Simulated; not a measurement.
# RbF: geometry relaxation

System: RbF, SMILES [F][Rb].
Method: PBE/def2-TZVP, RKS, core potentials def2-TZVP.

The geometry comes from this level: PBE0-D4/def2-TZVP. Figures and captions count atoms from 1; the log counts them from 0 in places.

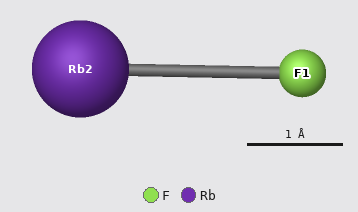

Figure 1. The starting structure (ball-and-stick view, seen at a tilt; atoms are numbered from 1 in the order of the input). Sticks mark near contacts. Bond lengths as drawn: F–Rb 2.34 Å.

### Input
```yaml
basis:
  gaussian:
    orbitals: def2-TZVP
    final_grid: {core_spheres: 5, valence_spheres: 4, degree: 17}
crystal:
  periodic: [false, false, false]
  atoms:
    - {symbol: F, position_ang: [-0.000000, 0.000000, -0.070970]}
    - {symbol: Rb, position_ang: [0.000000, -0.000000, 2.268560]}
hamiltonian:
  xc: pbe
relax:
  f_tol: 0.002
```

Hardware: 1 thread of Arm Neoverse V1, 24 GiB of memory available, shared host.

Launched with:
```bash
dft run job.yaml --threads 1 --pin off --max-ram 3480MiB --events-out events.jsonl --progress --plain --runs-dir runs
```

### Output
```
The last accepted step is kept in runs//last_step.txt (removed where the run ends without a failure and the disk answers)
Functional definition: PBE
  name "PBE"
  parameter kappa = 0.804
  parameter beta = 0.06672455060314922
  exchange = pbe_x(kappa = kappa, mu = beta*pi^2/3)
  correlation = pbe_c(beta = beta)
480 factors; their error is unknown
mean field evaluation 1: about -3367.3056 eV, gradient 5.6e1 eV
mean field evaluation 2: about -3041.3025 eV, gradient 1.7e2 eV
mean field evaluation 4: about -3366.2046 eV, gradient 6.0e1 eV
mean field evaluation 8: about -3372.3526 eV, gradient 2.6e-1 eV
mean field -3372.35003894 eV, -123.9315780700 hartree, gradient 6.8e-6 eV, S^2 0.000000; 0 other end points of the search recorded, 0 dependent functions left out
the calculation of the forces begins
reference -3372.35010496 eV, -123.9315804962 hartree; 9, 9 occupied and 55, 55 virtual orbitals, 480 factors
relax step   1: F+E_penalty+E_count = -3372.35003894 eV  Δ(F+E_penalty+E_count) = +0.000e0 eV  max|allowed force component| = 1.345e-1 eV/Å  Δτ_max = 0.0000 Å  (50 SCF iters, accepted)
these checks for a lower state are left out or cut short: starts, cluster_reference, orbital_swaps, neighbouring_geometries, increment
480 factors; their error is unknown
mean field evaluation 16: about -3372.3526 eV, gradient 9.1e-1 eV
mean field -3372.35076076 eV, -123.9316045966 hartree, gradient 1.1e-5 eV, S^2 0.000000; 0 other end points of the search recorded, 0 dependent functions left out
the calculation of the forces begins
reference -3372.35082679 eV, -123.9316070230 hartree; 9, 9 occupied and 55, 55 virtual orbitals, 480 factors
relax step   2: F+E_penalty+E_count = -3372.35076076 eV  Δ(F+E_penalty+E_count) = -7.218e-4 eV  max|allowed force component| = 7.972e-2 eV/Å  Δτ_max = 0.0143 Å  (25 SCF iters, accepted)
these checks for a lower state are left out or cut short: starts, cluster_reference, orbital_swaps, neighbouring_geometries, increment
480 factors; their error is unknown
mean field -3372.35120241 eV, -123.9316208270 hartree, gradient 1.2e-5 eV, S^2 0.000000; 0 other end points of the search recorded, 0 dependent functions left out
the calculation of the forces begins
reference -3372.35126843 eV, -123.9316232531 hartree; 9, 9 occupied and 55, 55 virtual orbitals, 480 factors
relax step   3: F+E_penalty+E_count = -3372.35120241 eV  Δ(F+E_penalty+E_count) = -4.416e-4 eV  max|allowed force component| = 2.604e-3 eV/Å  Δτ_max = 0.0057 Å  (27 SCF iters, accepted)
these checks for a lower state are left out or cut short: starts, cluster_reference, orbital_swaps, neighbouring_geometries, increment
480 factors; their error is unknown
mean field evaluation 32: about -3372.3541 eV, gradient 4.9e-2 eV
mean field -3372.35120287 eV, -123.9316208438 hartree, gradient 1.4e-5 eV, S^2 0.000000; 0 other end points of the search recorded, 0 dependent functions left out
the calculation of the forces begins
reference -3372.35126889 eV, -123.9316232699 hartree; 9, 9 occupied and 55, 55 virtual orbitals, 480 factors
relax step   4: F+E_penalty+E_count = -3372.35120287 eV  Δ(F+E_penalty+E_count) = -4.574e-7 eV  max|allowed force component| = 8.470e-6 eV/Å  Δτ_max = 0.0002 Å  (19 SCF iters, accepted)
```

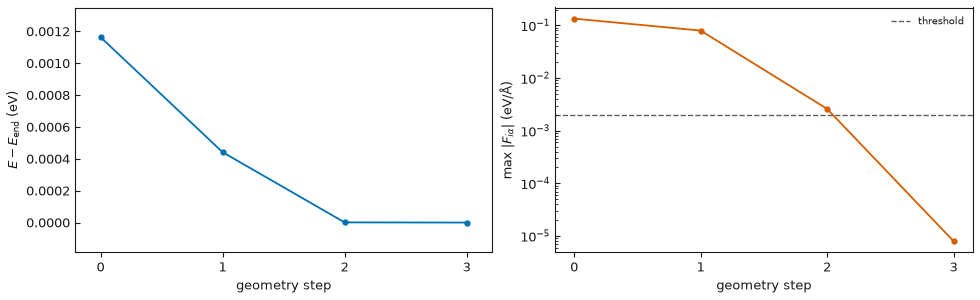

Figure 2. Progress of the relaxation, step by step (the first geometry is step 0 here and step 1 in the log). After 3 geometry steps the energy has fallen by 0.001 eV. Largest force component: 0.13 eV/Å at the start, under 0.0001 eV/Å at the end. The largest moves after the best rigid fit, 0.009 Å, are those of F1 and Rb2. Largest moves by element: Rb 0.009 Å, F 0.009 Å. Among the contacts that change: F1–Rb2 2.340 → 2.357 Å. (Atoms are counted from 1 in the order of the input.)

```
480 factors; their error is unknown
mean field -3372.35120287 eV, -123.9316208438 hartree, gradient 1.4e-5 eV, S^2 0.000000; 1 other end points of the search recorded, 0 dependent functions left out
the calculation of the forces begins
reference -3372.35126889 eV, -123.9316232699 hartree; 9, 9 occupied and 55, 55 virtual orbitals, 480 factors
Total energy: -3372.35126889 eV, -123.9316232699 hartree
Atom 0 at     0.000000     0.000000    -0.079727 Å, force     0.000000    -0.000000    -0.000009 eV/Å
Atom 1 at    -0.000000    -0.000000     2.277317 Å, force    -0.000000     0.000000     0.000009 eV/Å
Dipole moment:     0.000000     0.000000     1.803301 e Å
```

### Trajectory as extended XYZ (Å, eV, eV/Å), 4 frames, from step=1 to step=4
```
2
Properties=species:S:1:pos:R:3:forces:R:3 step=1 energy=-3372.35004
F     0.0000    0.0000   -0.0710    0.0000   0.0000  -0.1345
Rb    0.0000    0.0000    2.2686    0.0000   0.0000   0.1345
2
Properties=species:S:1:pos:R:3:forces:R:3 step=2 energy=-3372.35076
F     0.0000    0.0000   -0.0852    0.0000   0.0000   0.0797
Rb    0.0000    0.0000    2.2828    0.0000   0.0000  -0.0797
2
Properties=species:S:1:pos:R:3:forces:R:3 step=3 energy=-3372.35120
F     0.0000    0.0000   -0.0796    0.0000   0.0000  -0.0026
Rb    0.0000    0.0000    2.2771    0.0000   0.0000   0.0026
2
Properties=species:S:1:pos:R:3:forces:R:3 step=4 energy=-3372.35120
F     0.0000    0.0000   -0.0797    0.0000   0.0000   0.0000
Rb    0.0000    0.0000    2.2773    0.0000   0.0000   0.0000
```

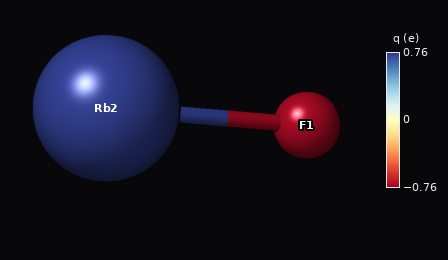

Figure 3. Mulliken charges, as the colour of each atom (ball-and-stick view, seen at a tilt; atoms are numbered from 1 in the order of the input). By element: F −0.72 and Rb +0.72 e.

### Summary

| quantity | value |
| --- | --- |
| outcome | converged |
| total energy | −123.931623 hartree |
| basis functions | 64 |
| largest force | 0.000 eV/Å |
| SCF solution under orbital rotations | stable |
| dipole moment | 8.66 D |
| wall time | 2.8 s |
| peak memory | 0.093 GiB |
